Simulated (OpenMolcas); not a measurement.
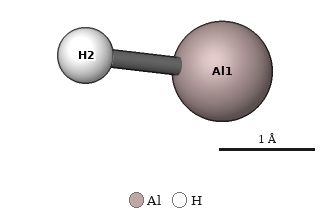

*The input geometry (ball-and-stick view, seen at a tilt; atoms are numbered from 1 in the order of the input). Sticks mark near contacts.*

**Single-point calculation, with input and output: AlH (charge +1)**

AlH, charge +1, multiplicity 2, computed with HF/6-311G, UHF (OpenMolcas 26.06).

The geometry is that of the parent species in another charge or spin state. The geometry comes from this level: GFN2-xTB.

Input:
```
* AlH Hartree-Fock

&GATEWAY
  BasLib=$CurrDir
  Coord=geom.xyz
  Basis=6-311G
  Group=NoSym

&SEWARD

&SCF
  UHF
  Charge=1
  Spin=2
  Scramble=0.25
  PrOrbitals=1 1
```

File geom.xyz:
```
2

Al     0.000000     0.000000     0.000000
H      0.000000     0.000000     1.613470
```

Launch command:
```bash
export MOLCAS_MEM=1860
pymolcas step1.inp > step1.log
```

What the program printed:
```
--- Start Module: gateway ---

                                              &GATEWAY

                       available to each process: 1.9 GB of memory, 1 thread

 Basis Set     1 Label: AL.6-311G
 Basis set is read from library:.
 basistype.tbl is not found

 Basis Set     2 Label: H.6-311G
 Basis set is read from library:.
 basistype.tbl is not found

++    Symmetry information:
      ---------------------

                    Character Table for C1

                             E
                    a        1  x, y, xy, Rz, z, xz, Ry, yz, Rx, I
--

++    Basis set information:
      ----------------------

      Basis set label: AL.6-311G.........

      Electronic valence basis set:
      ------------------
      Associated Effective Charge  13.000000 au
      Associated Actual Charge     13.000000 au
      Nuclear Model: Point charge

      Shell  nPrim  nBasis  Cartesian Spherical Contaminant
         s      12       6        X
         p       9       5        X

      Basis set label: H.6-311G.........

      Electronic valence basis set:
      ------------------
      Associated Effective Charge   1.000000 au
      Associated Actual Charge      1.000000 au
      Nuclear Model: Point charge

      Shell  nPrim  nBasis  Cartesian Spherical Contaminant
         s       5       3        X
--

++    Molecular structure info:
      -------------------------

                    ************************************************
                    **** Cartesian Coordinates / bohr, angstrom ****
                    ************************************************

     Center  Label                x              y              z                     x              y              z
        1      AL1              0.000000       0.000000       0.000000              0.000000       0.000000       0.000000
        2      H2               0.000000       0.000000       3.049016              0.000000       0.000000       1.613470
--

            Nuclear Potential Energy              4.26367006 au

--- Stop Module: gateway /rc=_RC_ALL_IS_WELL_ ---

--- Start Module: seward ---

                                              &SEWARD

                       available to each process: 1.9 GB of memory, 1 thread

               SEWARD will generate:
                  Multipole Moment integrals up to order  2
                  Kinetic Energy integrals
                  Nuclear Attraction integrals (point charge)
                  One-Electron Hamiltonian integrals
                  Velocity integrals
                  Orbital angular momentum around (  0.0000   0.0000   0.1098 )
                  Velocity quadrupole around (  0.0000   0.0000   0.1098 )
                  Two-Electron Repulsion integrals

                   Integrals are discarded if absolute value <: 1.00E-14
                   Integral cutoff threshold is set to       <: 1.00E-16

            Nuclear Potential Energy              4.26367006 au

      Basis set specifications :
      Symmetry species         a
      Basis functions           24

--- Stop Module: seward /rc=_RC_ALL_IS_WELL_ ---
--- Module seward spent 1 second ---

--- Start Module: scf ---

                                                &SCF

                       available to each process: 1.9 GB of memory, 1 thread

++    Input section:
      --------------

      Header of the integral files:

      Cartesian coordinates in angstrom:
      -----------------------------------------------------
      No.  Label        X            Y            Z
      -----------------------------------------------------
       1   AL1        0.00000000   0.00000000   0.00000000
       2   H2         0.00000000   0.00000000   1.61347000
      -----------------------------------------------------
      Nuclear repulsion energy =    4.26367006
--

++    Orbital specifications:
      -----------------------

      Symmetry species               1
                                     a
      Frozen orbitals                0
      Start temperature = 0.500
      End temperature   = 0.010
      Temperature Factor= 0.460
      Deleted orbitals               0
      Total number of orbitals      24
      Number of basis functions     24
--

      Molecular charge                           1.000

++    Optimization specifications:
      ----------------------------

      SCF Algorithm: Conventional USCF
      D(i)-D(i-1) density differences are used
      Number of density matrices in core                 5
      Maximum number of NDDO SCF iterations            400
      Maximum number of HF SCF iterations              400
      Threshold for SCF energy change             1.00E-09
      Threshold for density matrix                1.00E-04
      Threshold for Fock matrix                   1.50E-04
      Threshold for linear dependence             1.00E-09
      Threshold at which DIIS is turned on        1.50E-01
      Maximum depth in the DIIS procedure                5
      Maximum depth in the BFGS Hessian update          30
      Threshold at which QNR/C2DIIS is turned on  7.50E-02
      Threshold for Norm(delta) (QNR/C2DIIS)      1.00E-03
      All orbitals punched on: UHFORB
--

      Input vectors read from INPORB
      Orbital file label: *Guess orbitals
      Start orbitals are scrambled in order to introduce symmetry breaking

++ Convergence information
                               UHF SCF        iterations: Energy and convergence statistics

Iter     Tot. SCF        One-elec.       Two-elec.     Energy      Max Dij or  Max Fij      DNorm      TNorm      AccCon     Time
         Energy          Energy          Energy        Change      Delta Norm                                                in Sec.
   1  -241.052404098  -338.190314147    92.874239986   0.00E+00    3.59E-01*   2.60E+01*    3.97E+00   7.29E+01   None         0.
   2  -240.606631492  -337.138726319    92.268424764   4.46E-01*   1.08E-01*   4.21E-01*    6.78E+00   7.27E+01   EDIIS        0.
   3  -241.814478579  -340.815042869    94.736894227  -1.21E+00*   4.17E-02*   4.89E-02*    1.31E+00   7.36E+01   EDIIS        0.
   4  -242.106187490  -341.098834178    94.728976625  -2.92E-01*   6.54E-02*   2.11E-02*    8.28E-01   7.36E+01   EDIIS        0.
   5  -242.179950355  -341.420134184    94.976513766  -7.38E-02*   3.71E-02*   1.13E-02*    3.27E-01   7.37E+01   EDIIS        0.
   6  -242.181657987  -341.426242946    94.980914895  -1.71E-03*   1.43E-02*   4.95E-03*    1.74E-01   7.37E+01   EDIIS        0.

       Fermi aufbau procedure completed!
      nOcc(alpha)=    7
      nOcc(beta) =    6

   7  -242.181958439  -341.442130830    94.996502327  -3.00E-04*   1.75E-03*   4.51E-03*    7.23E-02   7.37E+01   c2DIIS       0.
   8  -242.182046493  -341.443559743    94.997843187  -8.81E-05*   1.84E-03*   3.09E-04*    7.20E-03   7.37E+01   QNRc2DIIS    0.
   9  -242.182047600  -341.445840405    95.000122741  -1.11E-06*   4.18E-03*   1.67E-04*    3.03E-03   7.37E+01   QNRc2DIIS    0.
  10  -242.182048678  -341.445728989    95.000010248  -1.08E-06*   1.06E-03*   1.42E-04     6.11E-03   7.37E+01   QNRc2DIIS    0.
  11  -242.182048792  -341.445919650    95.000200795  -1.15E-07*   9.41E-04    8.22E-05     1.20E-03   7.37E+01   QNRc2DIIS    0.
  12  -242.182048848  -341.446002314    95.000283403  -5.58E-08*   9.20E-05    8.13E-06     1.13E-03   7.37E+01   QNRc2DIIS    0.
  13  -242.182048849  -341.445993898    95.000274986  -7.64E-10    3.59E-05    1.93E-06     1.76E-04   7.37E+01   QNRc2DIIS    0.

       Convergence after  13 Iterations
--

 *****************************************************************************************************************************
 *                                             SCF/KS-DFT Program, Final results                                             *
 *                                                       Final Results                                                       *
 *****************************************************************************************************************************

::    Total SCF energy                               -242.1820488489
      One-electron energy                            -341.4459938984
      Two-electron energy                              95.0002749862
      Nuclear repulsion energy                          4.2636700633
      Kinetic energy (interpolated)                   242.1369713636
      Virial theorem                                    1.0001861652
      Total spin, S(S+1)                                0.7815715312
      Total spin, S                                     0.5156630993
      Max non-diagonal density matrix element           0.0000203868
      Max non-diagonal Fock matrix element              0.0000029885

      All orbitals with orbital energies smaller than  E(LUMO)+0.5 are printed

++    Molecular orbitals:
      -------------------

      Title: UHF orbitals (alpha)

      Molecular orbitals for symmetry species 1: a

          Orbital            1         2         3         4         5         6         7         8         9        10
          Energy          -58.8224   -5.2284   -3.5406   -3.5355   -3.5355   -0.8104   -0.6224   -0.2087   -0.2087   -0.0753
          Occ. No.          1.0000    1.0000    1.0000    1.0000    1.0000    1.0000    1.0000    0.0000    0.0000    0.0000

          Orbital           11        12        13        14        15
          Energy           -0.0064   -0.0038   -0.0038    0.0320    0.2892
          Occ. No.          0.0000    0.0000    0.0000    0.0000    0.0000

--

      All orbitals with orbital energies smaller than  E(LUMO)+0.5 are printed

++    Molecular orbitals:
      -------------------

      Title: UHF orbitals (beta)

      Molecular orbitals for symmetry species 1: a

          Orbital            1         2         3         4         5         6         7         8         9        10
          Energy          -58.8169   -5.2188   -3.5319   -3.5319   -3.5271   -0.7237   -0.2435   -0.1841   -0.1841   -0.0451
          Occ. No.          1.0000    1.0000    1.0000    1.0000    1.0000    1.0000    0.0000    0.0000    0.0000    0.0000

          Orbital           11        12        13        14
          Energy            0.0045    0.0045    0.0246    0.0609
          Occ. No.          0.0000    0.0000    0.0000    0.0000

--

++    Molecular charges:
      ------------------

      Mulliken charges per centre and basis function type
      ---------------------------------------------------

                            AL1                     H2
                     alpha        beta       alpha        beta
      1s           2.8568      2.5564      0.7232      0.3199
      2px          1.0000      1.0000      0.0000      0.0000
      2pz          1.4201      1.1237      0.0000      0.0000
      2py          1.0000      1.0000      0.0000      0.0000
      Total        6.2768      5.6801      0.7232      0.3199
      Total             11.9569                  1.0431

      Charge            1.0431                 -0.0431

      Total electronic charge=   13.000000

      Total            charge=    1.000000
--

++    Molecular orbitals:
      -------------------

      Title: Natural orbitals

      Molecular orbitals for symmetry species 1: a

          Orbital            1         2         3         4         5         6         7         8         9        10
          Energy          -58.8196   -4.8218   -3.5337   -3.5337   -3.9357   -0.7602   -0.4253    0.0914    3.9006    0.1724
          Occ. No.          2.0000    2.0000    2.0000    2.0000    2.0000    1.9841    1.0000    0.0159    0.0000    0.0000

          Orbital           11        12        13        14        15        16        17        18        19        20
          Energy            0.1749    4.3751    0.3504    0.3499    0.3025    1.4809    0.9956   50.4718    1.0043    2.6401
          Occ. No.          0.0000    0.0000    0.0000    0.0000    0.0000    0.0000    0.0000    0.0000    0.0000    0.0000

          Orbital           21        22        23        24
          Energy           50.0501   24.7195    7.1943    7.1835
          Occ. No.          0.0000    0.0000    0.0000    0.0000

--

++    Molecular properties:
      ---------------------

      Charge (e):
                      =    1.0000
      Dipole Moment (debye):
      Origin of the operator (angstrom)=    0.0000    0.0000    0.0581
                   X= -1.3695E-05               Y=  1.1129E-05               Z= -5.1756E-01           Total=  5.1756E-01
      Center of Charge (angstrom)
                     X=   -0.00000285               Y=    0.00000232               Z=   -0.04965662
      Quadrupole Moment (debye*angstrom):
      Origin of the operator (angstrom)=    0.0000    0.0000    0.0581
                  XX= -7.9667E+00              XY= -9.1420E-10              XZ=  2.0611E-05              YY= -7.9667E+00
                  YZ= -1.6669E-05              ZZ= -1.0607E+01
      In traceless form (debye*angstrom)
                  XX=  1.3201E+00              XY= -1.3713E-09              XZ=  3.0916E-05              YY=  1.3201E+00
                  YZ= -2.5003E-05              ZZ= -2.6403E+00
--

--- Stop Module: scf /rc=_RC_ALL_IS_WELL_ ---

.##################.
.# Happy landing! #.
.##################.

    Timing: Wall=2.14 User=1.65 System=0.49
```

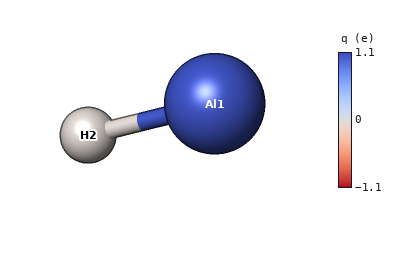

*Mulliken charges, as the colour of each atom (ball-and-stick view, seen at a tilt; atoms are numbered from 1 in the order of the input).*

By element: Al +1.04 and H −0.04 e.

Results in brief:

- outcome: converged
- total energy: −242.182049 hartree
- basis functions: 24
- ⟨S²⟩: 0.782
- hardware: 1 thread of Intel Xeon @ 2.50GHz (Skylake/Cascade Lake), 12 GiB of memory available, shared host
- wall time: 2.4 s
- peak memory: 0.37 GiB
